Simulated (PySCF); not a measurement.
C$_{7}$H$_{9}$P (SMILES Cc1ccpcc1C)

```yaml
atoms:
  - { symbol: C, position_ang: [-0.7356, 2.3863, 0.0708] }
  - { symbol: C, position_ang: [0.1201, 1.1861, -0.2118] }
  - { symbol: C, position_ang: [1.5008, 1.3576, -0.3668] }
  - { symbol: C, position_ang: [2.4087, 0.3397, -0.6328] }
  - { symbol: P, position_ang: [1.9955, -1.3328, -0.8184] }
  - { symbol: C, position_ang: [0.2795, -1.2338, -0.5797] }
  - { symbol: C, position_ang: [-0.4768, -0.0910, -0.3174] }
  - { symbol: C, position_ang: [-1.9647, -0.2206, -0.1435] }
  - { symbol: H, position_ang: [-1.5031, 2.5299, -0.7073] }
  - { symbol: H, position_ang: [-0.1322, 3.3027, 0.1215] }
  - { symbol: H, position_ang: [-1.2751, 2.2841, 1.0266] }
  - { symbol: H, position_ang: [1.8872, 2.3785, -0.2704] }
  - { symbol: H, position_ang: [3.4659, 0.6103, -0.7322] }
  - { symbol: H, position_ang: [-0.2658, -2.1829, -0.6444] }
  - { symbol: H, position_ang: [-2.5111, 0.3744, -0.8935] }
  - { symbol: H, position_ang: [-2.2871, -1.2657, -0.2410] }
  - { symbol: H, position_ang: [-2.2892, 0.1445, 0.8444] }
```

Geometry: PBE0-D3(BJ)/def2-SVP.

Theory: wB97X-D/def2-SVPD, SCF density, gas phase in PySCF 2.14.0.

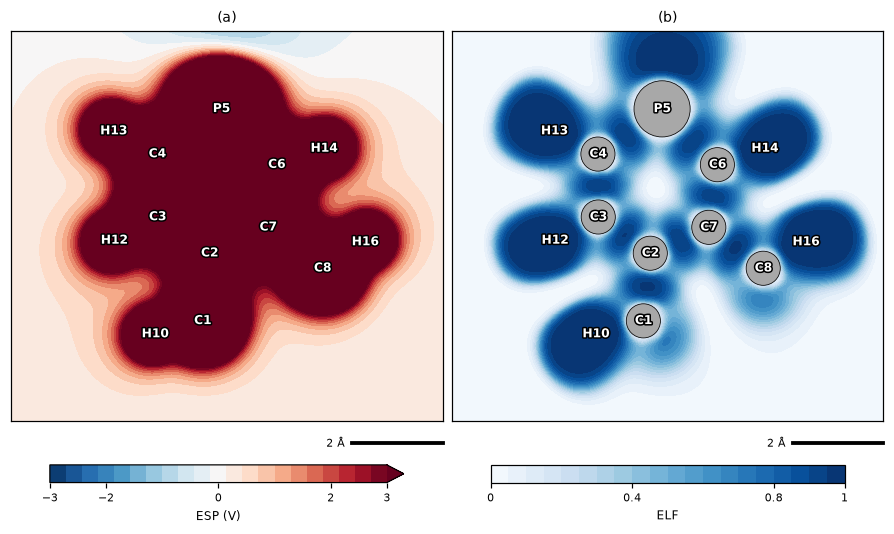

Figure 1. (a) molecular electrostatic potential; (b) ELF on the plane of atoms C2, C1 and H10. Grey discs cover the atomic cores in the ELF map.

> Describe what can be read from this map.

The section cuts through C, P and H sites.
C–C (1.39 Å): the ELF peaks at about 0.95 between the atoms; a covalent bond.
C–P (1.73 Å): the ELF peaks at about 0.95 between the atoms; localised, covalent bonding.
C–H (1.10 Å): the ELF climbs to about 1 towards the hydrogen, as it does in any bond to H; an ordinary covalent bond to hydrogen.
C–C (1.50 Å): the ELF peaks at about 0.95 between the atoms: a covalent bond.
The ELF also peaks beside P5, away from the bonds: lone-pair regions.
In this plane, outside the dense part of the molecule, the potential is most negative (−1.0 V) near P5.

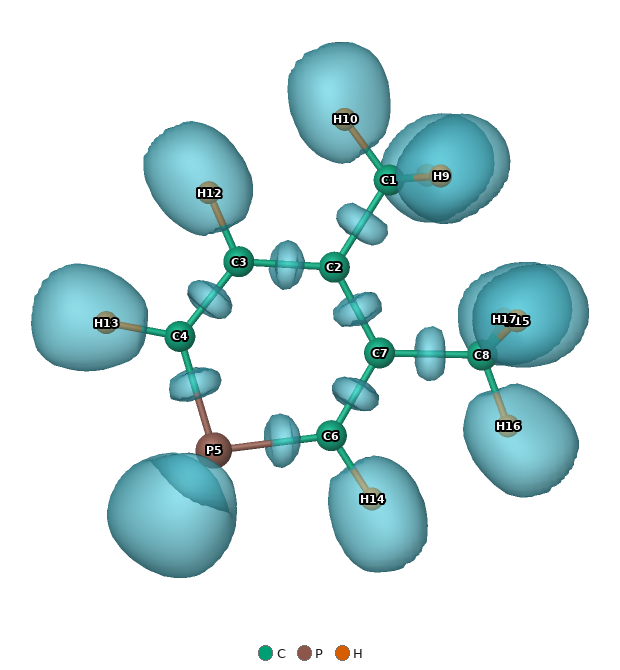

Figure 2. Isosurface of the electron localisation function at 0.85 (cyan), seen across its widest extent. Only the valence region is drawn (cores and ρ < 0.01 e/Å³ removed).

> Where are the electrons localised?

The ELF exceeds this value in six regions between bonded C–C atoms (shared pairs), two regions between bonded C–P atoms (shared pairs), nine regions around hydrogen nuclei and one lobe on P, pointing away from the bonds (lone pairs).

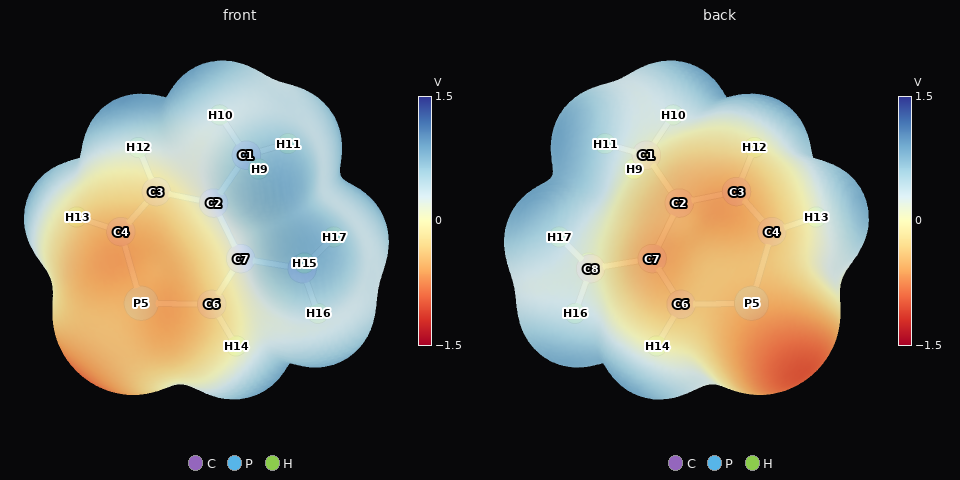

Figure 3. The molecular electrostatic potential painted on the density surface at 0.002 e/bohr³, seen from the front and from behind; the colour scale runs from red (negative) to blue (positive).

> Describe the electrostatic potential map.

The most negative region (about −1.0 V) lies over P5, the most positive (about +0.9 V) over the H atoms.

The TDDFT wB97X-D/def2-SVPD run behind this (17 atoms in its input) took 3.7 min of wall time on one thread of Arm Neoverse V1, with a peak memory of 1.3 GiB. The host was shared with other jobs.
